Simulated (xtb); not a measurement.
Geometry relaxation, with input and output: GeAsPH₆ (part 1 of 4)

System: GeAsPH₆, SMILES [PH2][GeH2][AsH2].
Method: GFN2-xTB (xtb 6.7.1).

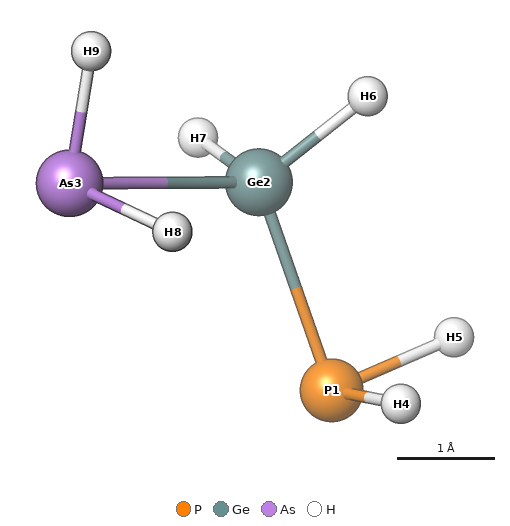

The starting structure (ball-and-stick view, seen at a tilt; atoms are numbered from 1 in the order of the input). Sticks mark near contacts. Bond lengths as drawn: As–Ge 2.54 Å, As–H 1.43 to 1.62 Å, Ge–H 1.44 to 1.48 Å, Ge–P 2.31 Å and H–P 1.36 to 1.50 Å.

**The input (struc.tmol)**
```
$coord
     -1.659538585385      2.034535837556     -2.948426288686  p
      0.496922381732      1.044168170162      0.715450310783  ge
     -1.497135522235     -2.753217580012      2.879073339912  as
     -0.628787470708      0.197929914293     -4.437209221450  h
      0.512814978440      3.650176085066     -3.788333962037  h
      3.242996796993      0.830421248206      0.220436552438  h
      0.005990431815      3.024563354247      2.518305725460  h
     -0.548398521366     -4.373204197609      0.467518243232  h
      0.781363958010     -3.321609403777      4.219021443101  h
$end
```

**File xtb.inp**
```
$opt
   hessian=lindh-d2
$end
```

Launched with:
```bash
xtb struc.tmol -o normal --input xtb.inp -u 0 > struc.out 2> xtb.err
```

**The program's output**
```
* xtb version 6.7.1
   ID    Z sym.   atoms
    1   15 p      1
    2   32 ge     2
    3   33 as     3
    4    1 h      4-9

           -------------------------------------------------
          |                Calculation Setup                |
           -------------------------------------------------

          program call               : xtb struc.tmol -o normal --input xtb.inp -u 0
          coordinate file            : struc.tmol
          omp threads                :                     1

           -------------------------------------------------
          |                 G F N 2 - x T B                 |
           -------------------------------------------------

      * Hamiltonian:
        H0-scaling (s, p, d)           1.850000    2.230000    2.230000
        zeta-weighting                 0.500000
      * Dispersion:
        s8                             2.700000
        a1                             0.520000
        a2                             5.000000
        s9                             5.000000
      * Repulsion:
        kExp                           1.500000    1.000000
        rExp                           1.000000
      * Coulomb:
        alpha                          2.000000
        third order                    shell-resolved
        anisotropic                    true
        a3                             3.000000
        a5                             4.000000
        cn-shift                       1.200000
        cn-exp                         4.000000
        max-rad                        5.000000

          ...................................................
          :                      SETUP                      :
          :.................................................:
          :  # basis functions                  36          :
          :  # atomic orbitals                  33          :
          :  # shells                           15          :
          :  # electrons                        20          :
          :  max. iterations                   250          :
          :  Hamiltonian                  GFN2-xTB          :
          :  restarted?                      false          :
          :  GBSA solvation                  false          :
          :  PC potential                    false          :
          :  electronic temp.          300.0000000     K    :
          :  accuracy                    1.0000000          :
          :  -> integral cutoff          0.2500000E+02      :
          :  -> integral neglect         0.1000000E-07      :
          :  -> SCF convergence          0.1000000E-05 Eh   :
          :  -> wf. convergence          0.1000000E-03 e    :
          :  Broyden damping             0.4000000          :
          :  net charge                          0          :
          :  unpaired electrons                  0          :
          ...................................................

 iter      E             dE          RMSdq      gap      omega  full diag
   1     -9.8887671 -0.988877E+01  0.656E+00    4.45       0.0  T
   2     -9.8768106  0.119565E-01  0.561E+00    4.26       1.0  T
   3     -9.8913298 -0.145192E-01  0.348E+00    4.41       1.0  T
   4     -9.9055771 -0.142473E-01  0.107E+00    4.34       1.0  T
   5     -9.9059508 -0.373790E-03  0.902E-01    4.31       1.0  T
   6     -9.9062477 -0.296898E-03  0.565E-01    4.34       1.0  T
   7     -9.9065860 -0.338240E-03  0.750E-02    4.34       1.0  T
   8     -9.9065867 -0.704481E-06  0.263E-02    4.34       1.3  T
   9     -9.9065867 -0.159203E-07  0.162E-02    4.34       2.1  T
  10     -9.9065869 -0.158659E-06  0.233E-03    4.34      14.3  T
  11     -9.9065869 -0.319662E-08  0.751E-04    4.34      44.4  T
  12     -9.9065869 -0.440094E-09  0.618E-04    4.34      53.9  T

   *** convergence criteria satisfied after 12 iterations ***

         #    Occupation            Energy/Eh            Energy/eV
      -------------------------------------------------------------
         1        2.0000           -0.6532736             -17.7765
       ...           ...                  ...                  ...
         4        2.0000           -0.4574403             -12.4476
         5        2.0000           -0.4517858             -12.2937
         6        2.0000           -0.4460840             -12.1386
         7        2.0000           -0.4360503             -11.8655
         8        2.0000           -0.4197624             -11.4223
         9        2.0000           -0.3952345             -10.7549
        10        2.0000           -0.3757845             -10.2256 (HOMO)
        11                         -0.2163988              -5.8885 (LUMO)
        12                         -0.2124582              -5.7813
        13                         -0.1757277              -4.7818
        14                         -0.1671106              -4.5473
        15                         -0.1076652              -2.9297
       ...                                ...                  ...
        33                          1.3958574              37.9832
      -------------------------------------------------------------
                  HL-Gap            0.1593857 Eh            4.3371 eV
             Fermi-level           -0.2960916 Eh           -8.0571 eV

 SCC (total)                   0 d,  0 h,  0 min,  0.015 sec
 SCC setup                      ...        0 min,  0.000 sec (  1.024%)
 Dispersion                     ...        0 min,  0.000 sec (  0.400%)
 classical contributions        ...        0 min,  0.000 sec (  0.161%)
 integral evaluation            ...        0 min,  0.002 sec ( 14.834%)
 iterations                     ...        0 min,  0.008 sec ( 52.992%)
 molecular gradient             ...        0 min,  0.004 sec ( 28.456%)
 printout                       ...        0 min,  0.000 sec (  1.889%)

         :::::::::::::::::::::::::::::::::::::::::::::::::::::
         ::                     SUMMARY                     ::
         :::::::::::::::::::::::::::::::::::::::::::::::::::::
         :: total energy              -9.856388715404 Eh    ::
         :: gradient norm              0.089269381345 Eh/a0 ::
         :: HOMO-LUMO gap              4.337106001947 eV    ::
         ::.................................................::
         :: SCC energy                -9.906581284078 Eh    ::
         :: -> isotropic ES           -0.004017382607 Eh    ::
         :: -> anisotropic ES          0.000719038757 Eh    ::
         :: -> anisotropic XC          0.003127355273 Eh    ::
         :: -> dispersion             -0.006242113697 Eh    ::
         :: repulsion energy           0.050192568674 Eh    ::
         :: add. restraining           0.000000000000 Eh    ::
         :: total charge               0.000000000000 e     ::
         :::::::::::::::::::::::::::::::::::::::::::::::::::::

      -----------------------------------------------------------
     |                   =====================                   |
     |                        A N C O P T                        |
     |                   =====================                   |
     |               Approximate Normal Coordinate               |
     |                Rational Function Optimizer                |
      -----------------------------------------------------------
      -----------------------------------------------------------
     |                   =====================                   |
     |                        A N C O P T                        |
     |                   =====================                   |
     |               Approximate Normal Coordinate               |
     |                Rational Function Optimizer                |
      -----------------------------------------------------------

          ...................................................
          :                      SETUP                      :
          :.................................................:
          :   optimization level            normal          :
          :   max. optcycles                   200          :
          :   ANC micro-cycles                  20          :
          :   degrees of freedom                21          :
          :.................................................:
          :   RF solver                   davidson          :
          :   write xtbopt.log                true          :
          :   linear?                        false          :
          :   energy convergence         0.5000000E-05 Eh   :
          :   grad. convergence          0.1000000E-02 Eh/α :
          :   maxmium RF displ.          1.0000000          :
          :   Hlow (freq-cutoff)         0.1000000E-01      :
          :   Hmax (freq-cutoff)         5.0000000          :
          :   S6 in model hess.         20.0000000          :
          ...................................................

generating ANC from exact Hessian ...
Using Lindh-Hessian
 Shifting diagonal of input Hessian by    1.0015672833221767E-002
 Lowest  eigenvalues of input Hessian
    0.010000    0.000000    0.000000    0.000000    0.000000    0.000000
    0.010019    0.000000    0.010105    0.010248    0.010569    0.010721
    0.011227    0.011919    0.013325    0.014720    0.020457    0.028262
 Highest eigenvalues
    0.262856    0.427906    0.432925    0.570414    0.603291    0.741404

........................................................................
.............................. CYCLE    1 ..............................
........................................................................

 iter      E             dE          RMSdq      gap      omega  full diag
   1     -9.9065869 -0.990659E+01  0.177E-04    4.34       0.0  T
   2     -9.9065869  0.649258E-10  0.193E-04    4.34     172.8  T
   3     -9.9065869 -0.961862E-10  0.805E-05    4.34     414.2  T
     SCC iter.                  ...        0 min,  0.003 sec
     gradient                   ...        0 min,  0.004 sec
 * total energy  :    -9.8563887 Eh     change       -0.6148735E-09 Eh
   gradient norm :     0.0892698 Eh/α   predicted     0.0000000E+00 (-100.00%)
   displ. norm   :     0.5168418 α      lambda       -0.3098127E-01
   maximum displ.:     0.3902838 α      in ANC's #14, #6, #13, ...

........................................................................
.............................. CYCLE    2 ..............................
........................................................................

 iter      E             dE          RMSdq      gap      omega  full diag
   1     -9.9126777 -0.991268E+01  0.266E+00    4.71       0.0  T
   2     -9.9138801 -0.120235E-02  0.142E+00    4.61       1.0  T
   3     -9.9134529  0.427229E-03  0.875E-01    4.61       1.0  T
   4     -9.9123629  0.108995E-02  0.983E-01    4.55       1.0  T
   5     -9.9141443 -0.178142E-02  0.254E-01    4.56       1.0  T
   6     -9.9142030 -0.586378E-04  0.366E-02    4.57       1.0  T
   7     -9.9142025  0.449014E-06  0.250E-02    4.57       1.3  T
   8     -9.9142030 -0.534452E-06  0.514E-03    4.57       6.5  T
   9     -9.9142031 -0.153696E-07  0.234E-03    4.57      14.3  T
  10     -9.9142031 -0.444470E-08  0.304E-04    4.57     109.6  T
  11     -9.9142031 -0.851941E-11  0.788E-05    4.57     423.1  T
     SCC iter.                  ...        0 min,  0.007 sec
     gradient                   ...        0 min,  0.004 sec
 * total energy  :    -9.8653941 Eh     change       -0.9005398E-02 Eh
   gradient norm :     0.0646514 Eh/α   predicted    -0.1962858E-01 ( 117.96%)
   displ. norm   :     0.4112231 α      lambda       -0.2224717E-01
   maximum displ.:     0.2581097 α      in ANC's #12, #14, #16, ...

........................................................................
.............................. CYCLE    3 ..............................
........................................................................

 iter      E             dE          RMSdq      gap      omega  full diag
   1     -9.9166881 -0.991669E+01  0.181E+00    4.41       0.0  T
   2     -9.9172904 -0.602267E-03  0.113E+00    4.43       1.0  T
   3     -9.9167237  0.566704E-03  0.591E-01    4.45       1.0  T
   4     -9.9164969  0.226746E-03  0.866E-01    4.43       1.0  T
   5     -9.9174760 -0.979078E-03  0.206E-01    4.44       1.0  T
   6     -9.9175235 -0.474686E-04  0.663E-02    4.44       1.0  T
   7     -9.9175265 -0.302027E-05  0.279E-02    4.44       1.2  T
   8     -9.9175272 -0.710924E-06  0.411E-03    4.44       8.1  T
   9     -9.9175272 -0.475018E-08  0.105E-03    4.44      31.7  T
  10     -9.9175272 -0.290962E-09  0.474E-04    4.44      70.3  T
  11     -9.9175272  0.354206E-11  0.272E-04    4.44     122.5  T
     SCC iter.                  ...        0 min,  0.007 sec
     gradient                   ...        0 min,  0.004 sec
 * total energy  :    -9.8714720 Eh     change       -0.6077860E-02 Eh
   gradient norm :     0.0243137 Eh/α   predicted    -0.1300463E-01 ( 113.97%)
   displ. norm   :     0.2947648 α      lambda       -0.3909607E-02
   maximum displ.:     0.1979937 α      in ANC's #9, #13, #12, ...

........................................................................
.............................. CYCLE    4 ..............................
........................................................................

 iter      E             dE          RMSdq      gap      omega  full diag
   1     -9.9177029 -0.991770E+01  0.911E-01    4.72       0.0  T
   2     -9.9175062  0.196723E-03  0.813E-01    4.71       1.0  T
   3     -9.9179502 -0.444046E-03  0.373E-01    4.70       1.0  T
   4     -9.9178389  0.111279E-03  0.443E-01    4.70       1.0  T
   5     -9.9180787 -0.239740E-03  0.137E-01    4.70       1.0  T
   6     -9.9180904 -0.117331E-04  0.394E-02    4.70       1.0  T
   7     -9.9180908 -0.359316E-06  0.126E-02    4.70       2.7  T
   8     -9.9180909 -0.156286E-06  0.448E-03    4.70       7.4  T
   9     -9.9180909 -0.223489E-07  0.175E-03    4.70      19.0  T
  10     -9.9180909 -0.291974E-08  0.461E-04    4.70      72.3  T
  11     -9.9180909 -0.251678E-09  0.756E-05    4.70     440.8  T
     SCC iter.                  ...        0 min,  0.007 sec
     gradient                   ...        0 min,  0.004 sec
 * total energy  :    -9.8721072 Eh     change       -0.6352385E-03 Eh
   gradient norm :     0.0155999 Eh/α   predicted    -0.2124649E-02 ( 234.46%)
   displ. norm   :     0.2626100 α      lambda       -0.2454335E-02
   maximum displ.:     0.1649853 α      in ANC's #9, #4, #6, ...

........................................................................
.............................. CYCLE    5 ..............................
........................................................................
```

The xtb run behind this (9 atoms in its input) took 0.29 s of wall time on one thread of Intel Xeon at 2.5 GHz (Skylake/Cascade Lake). The host was shared with other jobs, which can slow a run.
